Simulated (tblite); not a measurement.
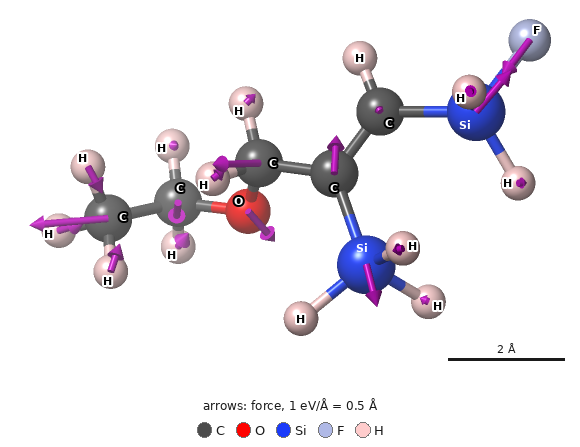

Starting geometry of C₅H₁₃FOSi₂ with the computed forces as purple arrows. A ball-and-stick model, seen at a tilt.

These are results of GFN2-xTB geometry optimisation, gas phase (tblite 0.8.0), not measurements. 

Question: What follows when this structure is relaxed?

Answer: It isn't relaxed: the largest force vector, on a C atom, is 2.76 eV/Å. The final displacements have little in common with the starting forces (cosine between the two patterns 0.08). The energy falls by 68.2 kJ/mol in 146 geometry steps. An H atom moves most after the best rigid fit: 1.35 Å. Largest moves by element: H 1.35 Å, F 1.16 Å, Si 0.57 Å, C 0.48 Å, O 0.24 Å. Near-neighbour distances that change, for instance: O–Si 3.368 → 2.612 Å, Si–Si 3.267 → 3.646 Å, F–Si 1.698 → 1.618 Å, C–H 1.140 → 1.086 Å. Bond angles that change, for instance: C–C–Si 123.7° → 109.5°, O–C–C 114.4° → 105.6°, Si–C–C 119.8° → 128.6°. Among other motions, groups turn about C–C by about 40°, C–Si by about 35°, C–Si by about 25°. Cost: 1.5 s on 1 thread of Arm Neoverse V1 (shared host).
